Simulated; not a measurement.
# MgI₂: infrared and Raman lines

A single layer of MgI₂ with a hexagonal cell, 3.3 Å from its lowest to its highest nuclei, with a = 4.206 Å in the plane. The modes were computed with PBE by linear response (a plane-wave cutoff of 420 eV and 6 × 6 × 1 k-points). Each line is drawn with a width of 10 cm⁻¹, chosen for the plot; the lines are those of transverse modes.

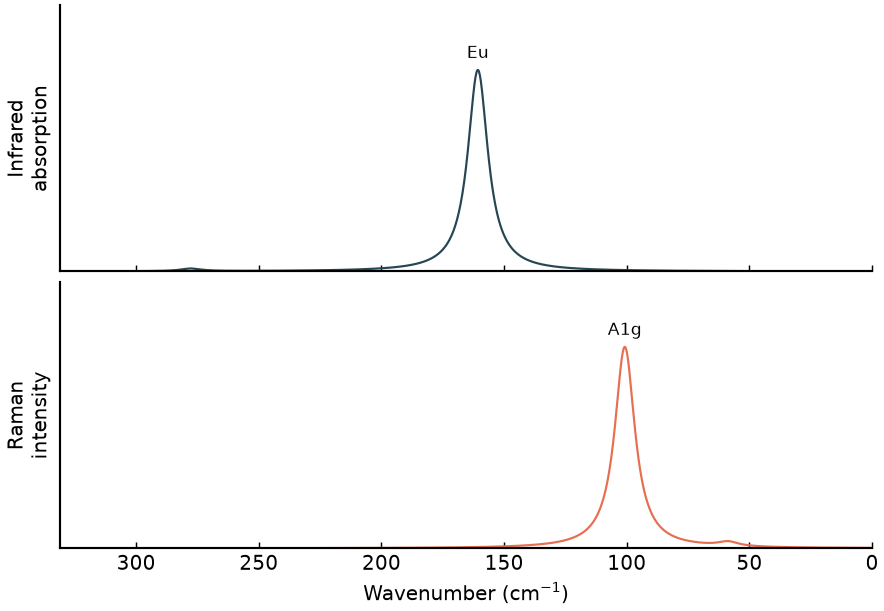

**At which wavenumber is the strongest infrared line?** 160.7 cm⁻¹.

**How many lines does the infrared spectrum show, counting those above 3 % of the strongest?** One, although there are 6 optical modes at the zone centre.

**Is there a mode that shows in both spectra, and what does that say about the crystal?** No. That fits a crystal with a centre of inversion.

| frequency (cm⁻¹) | modes | symmetry | infrared (strongest = 100) | Raman (strongest = 100) |
| --- | --- | --- | --- | --- |
| 58.6 | 2 | Eg | 0 | 2.2 |
| 100.8 | 1 | A1g | 0 | 100 |
| 160.7 | 2 | Eu | 100 | 0 |
| 277.6 | 1 | A2u | 1.3 | 0 |

Run time: 7.4 min on 8 threads of Intel Xeon 6975P-C (Granite Rapids), shared host (DFPT phonons and Raman tensors, PBE, MgI2, 3 atoms, k-mesh 6×6×1, cutoff 420 eV).
